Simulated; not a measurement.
**Single-point calculation of C3H3F2**

The run: single-point calculation of C3H3F2, multiplicity 2. Method and program: wB97M-V/def2-SVP, UKS.

The geometry was optimised with r2SCAN/def2-SVP.

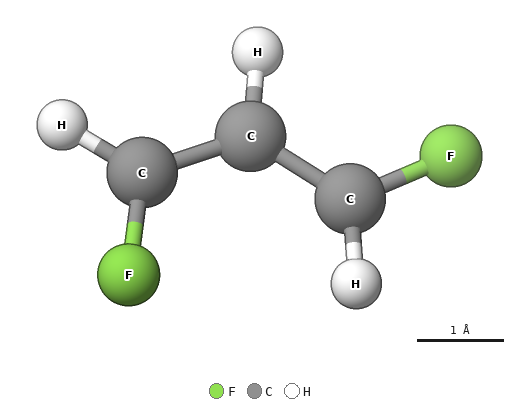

Fig. 1: The input geometry (ball-and-stick view, seen at a tilt). Bond lengths as drawn: C–C 1.38 Å, C–F 1.34 Å and C–H 1.09 Å.

**Input**
```yaml
crystal:
  periodic: [false, false, false]
  atoms:
    - {symbol: F, position_ang: [-1.890602, 0.550585, -0.749936]}
    - {symbol: C, position_ang: [-0.827977, -0.140297, -1.186198]}
    - {symbol: C, position_ang: [0.323031, -0.191460, -0.423766]}
    - {symbol: C, position_ang: [0.479951, 0.432955, 0.799340]}
    - {symbol: F, position_ang: [1.637086, 0.321459, 1.458982]}
    - {symbol: H, position_ang: [-0.978453, -0.622880, -2.153558]}
    - {symbol: H, position_ang: [1.166561, -0.766849, -0.818587]}
    - {symbol: H, position_ang: [-0.270797, 1.036887, 1.313924]}
basis:
  gaussian:
    orbitals: def2-SVP
magnetization:
  spin_polarized: true
  initial_magnetization: 1
hamiltonian:
  xc: {name: wB97M-V}
```

Machine: 1 thread of Arm Neoverse V2, 24 GiB of memory available, shared host.

Run as:
```bash
dft run molecule.yaml --threads 1 --pin off --max-ram 3480MiB --events-out events.jsonl --progress --plain --runs-dir runs
```

**Output**
```
Functional definition: wB97M-V
  name "wB97M-V"
  parameter omega = 0.3/bohr
  parameter cx = 0.15
  parameter cx01 = 1.007
  parameter cx10 = 0.259
  parameter css00 = 0.443
  parameter css04 = -1.437
  parameter css10 = -4.535
  parameter css20 = -3.390
  parameter css43 = 4.278
  parameter cos00 = 1.000
  parameter cos10 = 1.358
  parameter cos20 = 2.924
  parameter cos21 = -8.812
  parameter cos60 = -1.390
  parameter cos61 = 9.142
  parameter b = 6.0
  parameter c = 0.01
  gx(w, u) = 1 - cx + cx01*u + cx10*w
  gss(w, u) = css00 + css04*u^4 + css10*w + css20*w^2 + css43*w^4*u^3
  gos(w, u) = cos00 + cos10*w + (cos20 + cos21*u)*w^2 + (cos60 + cos61*u)*w^6
  exchange = spin_sum(e_x_unif_sr(omega)*gx(b97_w, b97_u_x)) + cx*exact_x_sr(omega) + exact_x_lr(omega)
  correlation = spin_sum(e_c_pw_mod_same_spin*gss(b97_w, b97_u_same))
      + integral(e_c_pw_mod_opposite_spin*gos(b97_w_opposite, b97_u_opposite)) + vv10(b, c)
852 factors; integrals over basis functions are off by at most 1.2e-3 eV
194 factors; integrals over basis functions are off by at most 8.9e-6 eV
mean field evaluation 1: about -8580.0279 eV, gradient 2.0e1 eV
mean field evaluation 2: about -8581.0991 eV, gradient 1.4e1 eV
mean field evaluation 4: about -8581.8155 eV, gradient 1.0e0 eV
mean field evaluation 8: about -8581.9644 eV, gradient 2.0e-1 eV
mean field evaluation 16: about -8581.9654 eV, gradient 5.8e-4 eV
mean field -8581.96539555 eV, -315.3814112216 hartree, gradient 8.1e-5 eV, S^2 0.784920; 0 other end points of the search recorded, 0 dependent functions left out
reference -8581.96542492 eV, -315.3814123009 hartree; 20, 19 occupied and 65, 66 virtual orbitals, 852 factors
Total energy: -8581.96542492 eV, -315.3814123009 hartree
```

**Summary**

| quantity | value |
| --- | --- |
| outcome | converged |
| total energy | −315.381412 hartree |
| basis functions | 85 |
| ⟨S²⟩ | 0.785 |
| SCF solution under orbital rotations | stable |
| wall time | 15 s |
| peak memory | 0.34 GiB |
